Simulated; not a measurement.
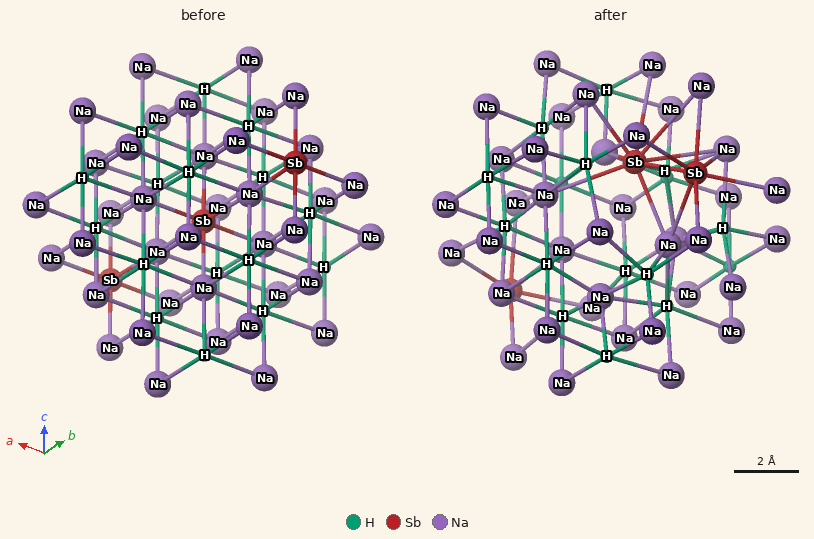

The structure of a defect cell of composition H30Sb2Na32 before (left) and after (right) a relaxation, at one scale.

A ball-and-stick model of the atoms within 5.8 Å of the atom that moves most (axes of the cell of the calculation (origin shifted)), seen from a free direction.

These are results of DFT, PBEsol, PAW, plane waves, not measurements. Settings: plane-wave cutoff 420 eV; k-point mesh 1 × 1 × 1; mesh shifted by (0.25, 0.25, 0.25); collinear spin; atoms relaxed in a fixed cell; force threshold 0.03 eV/Å; at most 80 steps.

Question: What changed between the two?

Answer: Over 31 geometry steps the energy falls by 10.267 eV per cell of the calculation. Largest force component: 3.9 eV/Å at the start, 0.02 eV/Å at the end. The largest move is that of a Sb atom, 2.24 Å along [1 3 2]. By element the largest moves are Sb 2.24 Å, H 1.78 Å, Na 1.70 Å. The cell stays as it was. Near-neighbour distances that change, for instance: Sb–Sb 4.800 → 2.707 Å, Na–Sb 2.408 → 4.466 Å, Na–Sb 2.381 → 4.382 Å, Na–Sb 5.355 → 3.439 Å. New bonds form, among them: H–Na (4.11 → 2.29 Å), H–Na (4.15 → 2.41 Å), Na–Sb (4.13 → 2.82 Å), Na–Sb (4.15 → 3.28 Å). Bonds break, among them: H–Na (2.36 → 3.36 Å), H–Na (2.39 → 4.28 Å), H–Na (2.41 → 4.05 Å), Na–Sb (2.38 → 4.38 Å). Among the angles between lasting bonds that change: Sb–Na–Sb 177.6° → 56.3°, H–Na–Sb 179.2° → 114.4°, H–Na–H 92.5° → 143.5°. The program noted that the starting moments weren't kept. The run may lie on a higher electronic state than the lowest, so the end point isn't shown to be the ground-state structure. The run took 20 s on 1 × NVIDIA GB200 with 8 threads of Arm Neoverse-V2, peak memory 1.8 GiB.
